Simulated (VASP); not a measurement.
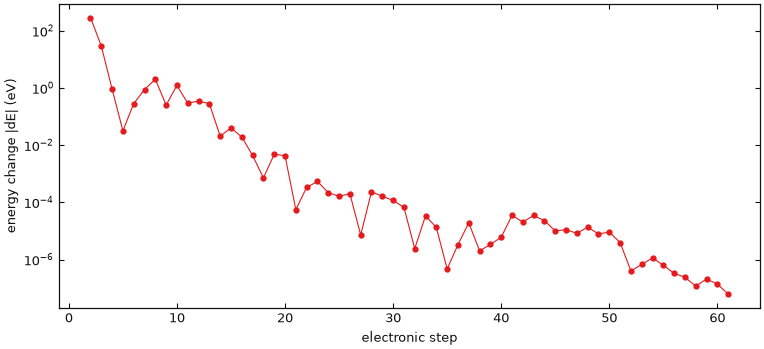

The plot shows the electronic steps of a calculation: energy change |dE|.

PbF2 (3 atoms in the cell), run with VASP.

INCAR
```
ENCUT = 520.000000
SIGMA = 0.020000
EDIFF = 1.00e-07
PREC = Accurate
IBRION = -1
ISIF = 2
ISMEAR = -1
NBANDS = 21
NELM = 120
NSW = 0
LASPH = .TRUE.
LCHARG = .FALSE.
LWAVE = .FALSE.
LREAL = .FALSE.
METAGGA = MBJ
```

KPOINTS
```
KPOINTS created by Atomic Simulation Environment
0
Gamma
8 8 8
0 0 0
```

POSCAR
```
Pb F
 1.0000000000000000
     0.0000000000000000    3.0169832741999998    3.0169832741999998
     3.0169832741999998    0.0000000000000000    3.0169832741999998
     3.0169832741999998    3.0169832741999998    0.0000000000000000
 Pb  F
   1   2
Cartesian
  0.0000000000000000  0.0000000000000000  0.0000000000000000
  1.5084916370999999  1.5084916370999999  1.5084916370999999
  4.5254749112999999  4.5254749112999999  4.5254749112999999
```

> How did this run end?

Converged, in 61 steps. The energy change falls unevenly and jumps up by a factor of two or more 11 times on the way down, most sharply at step 28 (by a factor of about 30). The jump at step 6 comes where the charge density, held fixed for the first 5 steps, starts to be updated.

Run time: the VASP run behind this (3 atoms in its input) needed 98 s (wall time) on one MPI rank of Intel Xeon Platinum 8488C. Command: `mpirun -np 1 vasp_std`. The host was shared, so the time is rough.
